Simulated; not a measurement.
# Random alloy of the zinc-blende GaP-GaAs line, x = 0.25 (64 atoms) under strain, part 2 of 2

How stiff is random alloy of the zinc-blende GaP-GaAs line, x = 0.25 (64 atoms), and how do its levels respond to strain?

Kohn-Sham DFT, PBEsol, PAW (set soft_2), plane waves.

The cell: 32 Ga, 24 P and 8 As. The Brillouin zone is sampled at Γ only.

So far. Step 2 (Single point at the start): The r.m.s. force at the start is 0.32 eV/Å. Step 3 (Cell and atoms relaxed): The relaxation converged after 4 steps, with a largest force component of 0.0024 eV/Å.

## (5) Volume -3 %

The relaxed cell is scaled evenly and the atoms are relaxed again; the stress at the end gives one point of P(V).

input.yaml reads:

```yaml
crystal:
  lattice:
    - [10.89209, 0.0002, -0.00033]
    - [0.0002, 10.89228, -4.0e-05]
    - [-0.00033, -4.0e-05, 10.89162]
  atoms:
    [... the 64 atom lines of step 4 ...]
kpoints:
  mp_grid: { grid: [1, 1, 1] }
hamiltonian:
  xc: pbesol
scf:
  occupations: { method: fixed }
output:
  forces: true
  eigenvalues: true
  stress: true
relax:
  f_tol: 0.05
  max_steps: 70
```

On the command line:

```bash
dft run input.yaml --threads 4 --pin off --max-ram 8192MiB --backend cpu --events-out ev --progress --plain --runs-dir out
```

Numbers of over 12 decimals in the logs are rounded to 6 here.

Log:

```text
Warning: output.stress: scf.convergence.dr2_threshold = 1e-7 eV (the SCF's general default) is looser than the 6.4e-9 eV advised for a printed stress (1e-10 eV for each atom of the cell: 64). What an SCF threshold leaves in a stress goes as its square root, and in the free energy as the threshold itself, and one threshold admits the most on a small cell: [...]
[...]
Crystal: 64 atoms, lattice volume = 1292.178 Å³
Basis set: ecut = 420 eV, 25341 PW (Γ), exchange–correlation on 150×150×150 points (8 copies of the dense FFT grid, shifted against one another)
Bands: 394, of which v1, the nominal top of the filled ones, is band 328 counted from 1 (327 counted from 0)
Symmetry: 1 space group operations
[...]
k-points: 1
[...]
SCF iter   1: F=—  HF=-176066.052744 eV  |F-HF|=—  |Δ(HF+E_count)|=         —  Δρ=2.13e-3  dr2=8.02e-2  ethr=1.77e-3  ⟨swp⟩=6.0  Hψ=1256  notcnv=0  defer=55
[...]
SCF iter   6: F=-176066.012063 eV  HF=-176066.012062 eV  |F-HF|=9.73e-7  |Δ(HF+E_count)|=   8.23e-6  Δρ=1.52e-5  dr2=2.99e-6  ethr=3.13e-9  ⟨swp⟩=16.0  Hψ=2269  notcnv=0
SCF 1 converged in 6 iterations: F = -176066.012063 eV  dr2 = 2.99e-6
[...]
relax step   1: F+E_penalty+E_count = -176066.01206300 eV  Δ(F+E_penalty+E_count) = +0.000e0 eV  max|allowed force component| = 1.180e-2 eV/Å  Δτ_max = 0.0000 Å  (6 SCF iters, dr2 threshold 6.25e-5 eV, accepted)
[...]
SCF iter   4: F=-176066.012065 eV  HF=-176066.012065 eV  |F-HF|=8.50e-9  |Δ(HF+E_count)|=   5.04e-7  Δρ=1.22e-6  dr2=2.24e-8  ethr=1.52e-11  ⟨swp⟩=5.0  Hψ=1568  notcnv=0
SCF 2 converged in 4 iterations: F = -176066.012065 eV  dr2 = 2.24e-8
relax step   2: F+E_penalty+E_count = -176066.01206470 eV  Δ(F+E_penalty+E_count) = -1.705e-6 eV  max|allowed force component| = 1.183e-2 eV/Å  Δτ_max = 0.0000 Å  (4 SCF iters, accepted)
SCF converged after 4 iterations
Free energy (F): -176066.012065 eV
[...]
Internal energy: -176066.012065 eV  (E = F + TS)
E sigma→0 (E₀):  -176066.012065 eV
Fermi energy:    7.759633 eV
[...]
--- Forces (eV/Å), atoms counted from 1 ---
  atom   1  Ga    -0.00633468     0.00925609     0.00549073
  atom   2  P      0.00061110    -0.00494760    -0.00171079
  atom   3  Ga    -0.00633078     0.00031906     0.00384660
  atom   4  P      0.00013630     0.00261315    -0.00571211
  atom   5  Ga     0.00605589     0.00833741    -0.00491651
  atom   6  P     -0.00707976    -0.00894393     0.00830848
  atom   7  Ga     0.00051094    -0.00098404     0.00163766
  atom   8  P      0.00017196    -0.00166046     0.00174577
  atom   9  Ga    -0.00346086     0.00009669    -0.00199386
  atom  10  As    -0.00035487    -0.00090069    -0.00632043
  atom  11  Ga    -0.00090790     0.00566189     0.00980915
  atom  12  P     -0.00003188     0.00045091    -0.00396524
  atom  13  Ga     0.00390616     0.00142239     0.00469199
  atom  14  P      0.00676808     0.00629114    -0.00191049
[...]
atom  63  Ga    -0.00132353     0.00418032    -0.00237914
  atom  64  P      0.00650276    -0.00703886     0.00803355
  max |Σ_I F_I| component: 2.47e-6 eV/Å
--- Stress (GPa, compression-positive) ---
        2.685113      -0.002811       0.001048
       -0.002811       2.681626      -0.001935
        0.001048      -0.001935       2.683469
  P = ⅓ Tr σ = 2.6834 GPa (26.834 kbar)
--- Band table (eV) ---
[...]
--- Relaxed structure (2 steps of the walk, 2 accepted, 0 SCFs on fresh bases) ---
  F+E_penalty+E_count = -176066.01206470 eV   max|allowed force component| = 1.183e-2 eV/Å
  atoms:
    - { symbol: Ga, position: [0.996680, 0.00443, 0.00364] }
    - { symbol: P, position: [0.12512, 0.12744, 0.12507] }
    - { symbol: Ga, position: [5.9999999999999995e-5, 0.250240, 0.24988] }
    - { symbol: P, position: [0.12611, 0.374060, 0.372870] }
[...]
- { symbol: P, position: [0.87292, 0.87745, 0.6252] }
```

The job ended after 30 s (4 threads of Arm Neoverse V2, shared host; peak memory 1.7 GiB; 1.9 min of CPU time).

The program notes that the SCF threshold is loose for the stress.

The relaxation converged after 2 steps, 2.0e-6 eV below its start, with a largest force component of 0.012 eV/Å.

Volume -3 %: the energy stands 0.324 eV above that of the reference, at a pressure of 2.68 GPa.

## (6) Volume +3 %

The relaxed cell is scaled to another volume.

Input and log are left out; they have the form of those shown for this kind of step.

Elapsed: 29 s, on 4 threads of Arm Neoverse V2, shared host; peak memory 1.8 GiB.

The relaxation converged after 2 steps, 1.0e-6 eV below its start, with a largest force component of 0.010 eV/Å.

Volume +3 %: the energy stands 0.291 eV above that of the reference, at a pressure of -2.28 GPa.

## (7) Volume -6 %

The relaxed cell is scaled to another volume.

Input and log are left out; they have the form of those shown for this kind of step.

Run time: 29 s. Hardware: 4 threads of Arm Neoverse V2, shared host; peak memory 1.7 GiB.

The relaxation converged after 2 steps, 2.0e-6 eV below its start, with a largest force component of 0.023 eV/Å.

Volume -6 %: the energy stands 1.38 eV above that of the reference, at a pressure of 5.84 GPa.

## (8) Volume +6 %

The relaxed cell is scaled to another volume.

Input and log are left out; they have the form of those shown for this kind of step.

Elapsed: 30 s, on 4 threads of Arm Neoverse V2, shared host; peak memory 1.8 GiB; 1.9 min of CPU time.

The relaxation converged after 2 steps, 2.0e-6 eV below its start, with a largest force component of 0.018 eV/Å.

Volume +6 %: the energy stands 1.11 eV above that of the reference, at a pressure of -4.21 GPa.

## (9) Volume -10 %

The relaxed cell is scaled to another volume.

Input and log are left out; they have the form of those shown for this kind of step.

Run time: 29 s. Hardware: 4 threads of Arm Neoverse V2, shared host; peak memory 1.6 GiB; 1.9 min of CPU time.

The relaxation converged after 2 steps, 2.0e-6 eV below its start, with a largest force component of 0.042 eV/Å.

Volume -10 %: the energy stands 4.13 eV above that of the reference, at a pressure of 10.9 GPa.

## (10) Stretched by 1 % along x

The relaxed cell is strained along x alone, which gives the stiffness along x and its coupling to y and z.

input.yaml, the sections that differ from step 5:

```yaml
crystal:
  lattice:
    - [11.11327, 0.0002, -0.00033]
    - [0.0002, 11.00343, -4.0e-05]
    - [-0.00033, -4.0e-05, 11.00277]
  atoms:
    [... the 64 atom lines of step 4 ...]
# kpoints, hamiltonian, scf, output, relax: as in step 5
```

Log:

```text
[...]
Crystal: 64 atoms, lattice volume = 1345.464 Å³
Basis set: ecut = 420 eV, 26293 PW (Γ), exchange–correlation on 150×150×150 points (8 copies of the dense FFT grid, shifted against one another)
Bands: 394, of which v1, the nominal top of the filled ones, is band 328 counted from 1 (327 counted from 0)
Symmetry: 1 space group operations
[...]
k-points: 1
[...]
SCF iter   1: F=—  HF=-176066.381271 eV  |F-HF|=—  |Δ(HF+E_count)|=         —  Δρ=1.93e-3  dr2=8.48e-2  ethr=1.77e-3  ⟨swp⟩=5.0  Hψ=1252  notcnv=0  defer=59
[...]
SCF iter   5: F=—  HF=-176066.283191 eV  |F-HF|=—  |Δ(HF+E_count)|=   1.06e-4  Δρ=5.46e-5  dr2=4.09e-5  ethr=4.17e-8  ⟨swp⟩=2.0  Hψ=627  notcnv=0  defer=64
SCF iter   6: F=-176066.283224 eV  HF=-176066.283220 eV  |F-HF|=3.59e-6  |Δ(HF+E_count)|=   2.90e-5  Δρ=1.60e-5  dr2=3.22e-6  ethr=6.24e-9  ⟨swp⟩=16.0  Hψ=2225  notcnv=0
SCF 1 converged in 6 iterations: F = -176066.283224 eV  dr2 = 3.22e-6
[...]
relax step   1: F+E_penalty+E_count = -176066.28322391 eV  Δ(F+E_penalty+E_count) = +0.000e0 eV  max|allowed force component| = 5.939e-3 eV/Å  Δτ_max = 0.0000 Å  (6 SCF iters, dr2 threshold 6.25e-5 eV, accepted)
[...]
SCF iter   4: F=-176066.283225 eV  HF=-176066.283225 eV  |F-HF|=1.16e-10  |Δ(HF+E_count)|=   5.71e-7  Δρ=9.95e-7  dr2=2.17e-8  ethr=1.52e-11  ⟨swp⟩=4.0  Hψ=1603  notcnv=0
SCF 2 converged in 4 iterations: F = -176066.283225 eV  dr2 = 2.17e-8
relax step   2: F+E_penalty+E_count = -176066.28322521 eV  Δ(F+E_penalty+E_count) = -1.305e-6 eV  max|allowed force component| = 5.929e-3 eV/Å  Δτ_max = 0.0000 Å  (4 SCF iters, accepted)
SCF converged after 4 iterations
Free energy (F): -176066.283225 eV
[...]
Internal energy: -176066.283225 eV  (E = F + TS)
E sigma→0 (E₀):  -176066.283225 eV
Fermi energy:    7.247002 eV
[...]
Σ components = -176066.283225   (vs F -176066.283225, Δ=0.00e0)
--- Forces (eV/Å), atoms counted from 1 ---
  atom   1  Ga     0.00313539    -0.00165146    -0.00022631
  atom   2  P     -0.00121109    -0.00149337     0.00002582
  atom   3  Ga     0.00325035     0.00134418    -0.00170818
  atom   4  P     -0.00177774    -0.00142911     0.00175222
[...]
atom  64  P     -0.00414098     0.00294105    -0.00380172
  max |Σ_I F_I| component: 3.10e-6 eV/Å
--- Stress (GPa, compression-positive) ---
       -1.285672      -0.002464       0.001015
       -0.002464      -0.563010      -0.001842
        0.001015      -0.001842      -0.561318
  P = ⅓ Tr σ = -0.8033 GPa (-8.033 kbar)
--- Band table (eV) ---
[...]
--- Relaxed structure (2 steps of the walk, 2 accepted, 0 SCFs on fresh bases) ---
  F+E_penalty+E_count = -176066.28322521 eV   max|allowed force component| = 5.929e-3 eV/Å
  atoms:
    - { symbol: Ga, position: [0.996680, 0.00443, 0.00364] }
    - { symbol: P, position: [0.125120, 0.12744, 0.125070] }
    - { symbol: Ga, position: [6.000000000000001e-5, 0.25024, 0.249880] }
    - { symbol: P, position: [0.12611, 0.374060, 0.372870] }
[...]
- { symbol: P, position: [0.872920, 0.87745, 0.625200] }
```

Run time: 31 s. Hardware: 4 threads; peak memory 1.7 GiB.

The relaxation converged after 2 steps, 1.0e-6 eV below its start, with a largest force component of 0.0059 eV/Å.

Stretched by 1 % along x: the energy stands 0.0532 eV above that of the reference, at a pressure of -0.803 GPa.

## (11) Compressed by 1 % along x

The relaxed cell is strained along x alone, which gives the stiffness along x and its coupling to y and z.

Edit input.yaml of step 10 so:

```diff
@@ -2,3 +2,3 @@
   lattice:
-    - [11.11327, 0.0002, -0.00033]
+    - [10.89321, 0.0002, -0.00033]
     - [0.0002, 11.00343, -4.0e-05]
```

Log:

```text
[...]
Crystal: 64 atoms, lattice volume = 1318.821 Å³
Basis set: ecut = 420 eV, 25721 PW (Γ), exchange–correlation on 150×150×150 points (8 copies of the dense FFT grid, shifted against one another)
Bands: 394, of which v1, the nominal top of the filled ones, is band 328 counted from 1 (327 counted from 0)
Symmetry: 1 space group operations
[...]
k-points: 1
[...]
SCF iter   1: F=—  HF=-176066.322417 eV  |F-HF|=—  |Δ(HF+E_count)|=         —  Δρ=2.10e-3  dr2=8.36e-2  ethr=1.77e-3  ⟨swp⟩=6.0  Hψ=1258  notcnv=0  defer=56
[...]
SCF iter   5: F=—  HF=-176066.281922 eV  |F-HF|=—  |Δ(HF+E_count)|=   2.30e-4  Δρ=3.61e-5  dr2=2.15e-5  ethr=6.53e-8  ⟨swp⟩=2.0  Hψ=614  notcnv=0  defer=64
SCF iter   6: F=-176066.281934 eV  HF=-176066.281932 eV  |F-HF|=1.78e-6  |Δ(HF+E_count)|=   1.00e-5  Δρ=1.57e-5  dr2=3.02e-6  ethr=3.28e-9  ⟨swp⟩=16.0  Hψ=2264  notcnv=0
SCF 1 converged in 6 iterations: F = -176066.281934 eV  dr2 = 3.02e-6
[...]
relax step   1: F+E_penalty+E_count = -176066.28193408 eV  Δ(F+E_penalty+E_count) = +0.000e0 eV  max|allowed force component| = 8.268e-3 eV/Å  Δτ_max = 0.0000 Å  (6 SCF iters, dr2 threshold 6.25e-5 eV, accepted)
[...]
SCF iter   4: F=-176066.281936 eV  HF=-176066.281936 eV  |F-HF|=4.07e-10  |Δ(HF+E_count)|=   5.38e-7  Δρ=1.09e-6  dr2=2.00e-8  ethr=1.52e-11  ⟨swp⟩=5.0  Hψ=1570  notcnv=0
SCF 2 converged in 4 iterations: F = -176066.281936 eV  dr2 = 2.00e-8
relax step   2: F+E_penalty+E_count = -176066.28193576 eV  Δ(F+E_penalty+E_count) = -1.676e-6 eV  max|allowed force component| = 8.298e-3 eV/Å  Δτ_max = 0.0000 Å  (4 SCF iters, accepted)
SCF converged after 4 iterations
Free energy (F): -176066.281936 eV
[...]
Internal energy: -176066.281936 eV  (E = F + TS)
E sigma→0 (E₀):  -176066.281936 eV
Fermi energy:    7.526311 eV
[...]
Σ components = -176066.281936   (vs F -176066.281936, Δ=0.00e0)
--- Forces (eV/Å), atoms counted from 1 ---
  atom   1  Ga    -0.00486034     0.00121279     0.00168672
  atom   2  P      0.00037869    -0.00058264    -0.00091772
  atom   3  Ga    -0.00259286     0.00034173     0.00125766
  atom   4  P     -0.00010548     0.00242049    -0.00357285
[...]
atom  64  P      0.00114602    -0.00148991     0.00426261
  max |Σ_I F_I| component: 2.36e-6 eV/Å
--- Stress (GPa, compression-positive) ---
        1.315893      -0.002659       0.001016
       -0.002659       0.608811      -0.001841
        0.001016      -0.001841       0.610819
  P = ⅓ Tr σ = 0.8452 GPa (8.452 kbar)
--- Band table (eV) ---
[...]
--- Relaxed structure (2 steps of the walk, 2 accepted, 0 SCFs on fresh bases) ---
  F+E_penalty+E_count = -176066.28193576 eV   max|allowed force component| = 8.298e-3 eV/Å
  atoms:
    - { symbol: Ga, position: [0.996680, 0.00443, 0.00364] }
    - { symbol: P, position: [0.125120, 0.127440, 0.125070] }
    - { symbol: Ga, position: [6.0e-5, 0.25024, 0.249880] }
    - { symbol: P, position: [0.126110, 0.374060, 0.372870] }
[...]
- { symbol: P, position: [0.872920, 0.877450, 0.625200] }
```

Run time: 31 s. Hardware: 4 threads; peak memory 1.7 GiB.

The relaxation converged after 2 steps, 2.0e-6 eV below its start, with a largest force component of 0.0083 eV/Å.

Compressed by 1 % along x: the energy stands 0.0545 eV above that of the reference, at a pressure of 0.845 GPa.

## (12) Sheared by 2 % in xy

A shear of the relaxed cell gives the modulus that volume changes can't reach.

input.yaml, the sections that differ from step 11:

```yaml
crystal:
  lattice:
    - [11.00324, 0.11023, -0.00033]
    - [0.11023, 11.00343, -4.0e-05]
    - [-0.00033, -4.0e-05, 11.00277]
  atoms:
    [... the 64 atom lines of step 4 ...]
# kpoints, hamiltonian, scf, output, relax: as in step 11
```

Log:

```text
[...]
Crystal: 64 atoms, lattice volume = 1332.009 Å³
Basis set: ecut = 420 eV, 26001 PW (Γ), exchange–correlation on 150×150×150 points (8 copies of the dense FFT grid, shifted against one another)
Bands: 394, of which v1, the nominal top of the filled ones, is band 328 counted from 1 (327 counted from 0)
Symmetry: 1 space group operations
[...]
k-points: 1
[...]
SCF iter   1: F=—  HF=-176066.293429 eV  |F-HF|=—  |Δ(HF+E_count)|=         —  Δρ=1.94e-3  dr2=8.27e-2  ethr=1.77e-3  ⟨swp⟩=5.0  Hψ=1253  notcnv=0  defer=59
[...]
SCF iter   5: F=-176066.193018 eV  HF=-176066.193037 eV  |F-HF|=1.96e-5  |Δ(HF+E_count)|=   9.22e-6  Δρ=5.87e-5  dr2=4.16e-5  ethr=3.12e-8  ⟨swp⟩=2.0  Hψ=627  notcnv=0  defer=64
SCF iter   6: F=-176066.193052 eV  HF=-176066.193048 eV  |F-HF|=3.74e-6  |Δ(HF+E_count)|=   1.07e-5  Δρ=1.61e-5  dr2=3.45e-6  ethr=6.34e-9  ⟨swp⟩=15.0  Hψ=2301  notcnv=0
SCF 1 converged in 6 iterations: F = -176066.193052 eV  dr2 = 3.45e-6
[...]
relax step   1: F+E_penalty+E_count = -176066.19305178 eV  Δ(F+E_penalty+E_count) = +0.000e0 eV  max|allowed force component| = 1.642e-1 eV/Å  Δτ_max = 0.0000 Å  (6 SCF iters, dr2 threshold 6.25e-5 eV, accepted)
[...]
relax step   2: F+E_penalty+E_count = -176066.22215976 eV  Δ(F+E_penalty+E_count) = -2.911e-2 eV  max|allowed force component| = 6.252e-2 eV/Å  Δτ_max = 0.0092 Å  (6 SCF iters, accepted)
[...]
relax step   3: F+E_penalty+E_count = -176066.22659927 eV  Δ(F+E_penalty+E_count) = -4.440e-3 eV  max|allowed force component| = 3.994e-3 eV/Å  Δτ_max = 0.0043 Å  (5 SCF iters, accepted)
SCF converged after 5 iterations
Free energy (F): -176066.226599 eV
[...]
Internal energy: -176066.226599 eV  (E = F + TS)
E sigma→0 (E₀):  -176066.226599 eV
Fermi energy:    7.435064 eV
[...]
Σ components = -176066.226599   (vs F -176066.226599, Δ=0.00e0)
--- Forces (eV/Å), atoms counted from 1 ---
  atom   1  Ga     0.00025940     0.00017469    -0.00152106
  atom   2  P     -0.00078429     0.00016232     0.00154012
  atom   3  Ga    -0.00015226     0.00012109    -0.00102905
  atom   4  P     -0.00065848     0.00103587     0.00016400
[...]
atom  64  P      0.00037620    -0.00032608    -0.00088232
  max |Σ_I F_I| component: 1.73e-4 eV/Å
--- Stress (GPa, compression-positive) ---
        0.023954      -1.320887       0.001979
       -1.320887       0.020928      -0.001978
        0.001979      -0.001978       0.000681
  P = ⅓ Tr σ = 0.0152 GPa (0.152 kbar)
--- Band table (eV) ---
[...]
--- Relaxed structure (3 steps of the walk, 3 accepted, 0 SCFs on fresh bases) ---
  F+E_penalty+E_count = -176066.22659927 eV   max|allowed force component| = 3.994e-3 eV/Å
  atoms:
    - { symbol: Ga, position: [0.996832, 0.00426617, 0.00433851] }
    - { symbol: P, position: [0.125188, 0.127421, 0.124411] }
    - { symbol: Ga, position: [8.673056864740376e-5, 0.250184, 0.250522] }
    - { symbol: P, position: [0.126005, 0.374105, 0.372211] }
[...]
- { symbol: P, position: [0.873007, 0.877363, 0.624618] }
```

Run time: 50 s. Hardware: 4 threads; peak memory 1.7 GiB; 3.2 min of CPU time.

The relaxation converged after 3 steps, 0.0335 eV below its start, with a largest force component of 0.0040 eV/Å.

Sheared by 2 % in xy: the energy stands 0.110 eV above that of the reference, at a pressure of 0.0152 GPa.

## (13) Pressure against volume

Atoms are relaxed at each volume, in the scaled cell.

| volume change (%) | volume (Å³/atom) | energy change (meV/atom) | pressure (GPa) | largest move on relaxing (Å) | bonds | gap (eV) |
| --- | --- | --- | --- | --- | --- | --- |
| -10 | 18.733 | 64.58 | 10.93 | 0.00 | 128 | 1.11 |
| -6 | 19.566 | 21.53 | 5.84 | 0.00 | 128 | 1.21 |
| -3 | 20.190 | 5.07 | 2.68 | 0.00 | 128 | 1.28 |
| +0 | 20.815 | 0.00 | 0.00 | - | 128 | 1.33 |
| +3 | 21.439 | 4.55 | -2.28 | 0.00 | 128 | 1.12 |
| +6 | 22.064 | 17.29 | -4.21 | 0.00 | 128 | 0.903 |

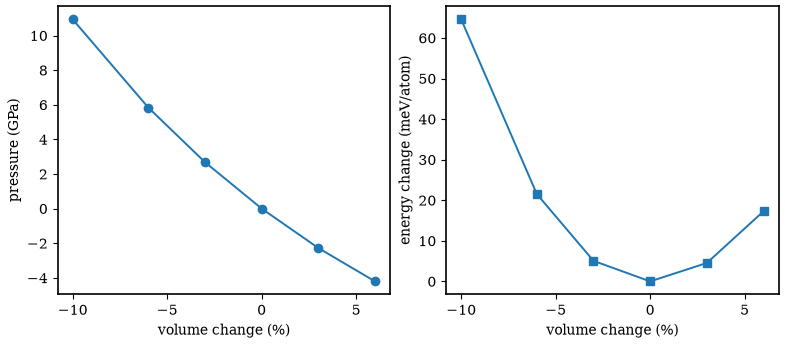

Pressure and energy against volume.

## (14) Uniaxial strain and shear

Stress (GPa, compression positive) less that of the relaxed cell, atoms relaxed:

| strain | xx | yy | zz | xy | energy change (meV/atom) |
| --- | --- | --- | --- | --- | --- |
| stretched by 1 % along x | -1.288 | -0.563 | -0.563 | 0.000 | 0.83 |
| compressed by 1 % along x | 1.313 | 0.609 | 0.609 | 0.000 | 0.85 |
| sheared by 2 % in xy | 0.021 | 0.021 | -0.001 | -1.318 | 1.72 |

## (15) Findings

The bulk modulus, from the slope of pressure against ln V over the three points nearest the relaxed volume, is 82.7 GPa; a quadratic over all points gives a pressure derivative of about 4.8. The gap goes from 1.11 eV at the smallest volume to 0.903 eV at the largest, not monotonically (lowest 0.903, highest 1.33 eV), on the run's k-points. In the Cartesian axes of the cell, finite differences give C11 = 130, C12 = 58.6, C13 = 58.6 and C66 = 65.9 GPa (the shear of 2 % is the engineering strain, εxy = 0.01). The mean of C11, C12 and C13, which equals the bulk modulus in a cubic or isotropic solid, is 82.4 GPa: it agrees with the bulk modulus within 10 %.

Caveats: Strains are finite and relaxations stop at the force tolerance of the input, which can leave moduli too stiff; they are those of a static cell at zero temperature. Volumes are changed with the cell's shape held, so in an anisotropic solid the modulus lies over the one under free hydrostatic load. The program notes that the SCF threshold of the relaxations is loose for the stress. The host structure and its lattice constant were typed by rule, without a check against the phase diagram.

The DFT runs together took 6 min of wall time.

[Logs are printed without paths, hosts, clocks, repeated set-up lines and the standing remarks that a program may print on its own settings, such as how far it seeks lower states.]

[Hosts, paths, dates, database ids (printed as entryN), source tags and the programs' standing remarks are cut or masked in the printed files.]
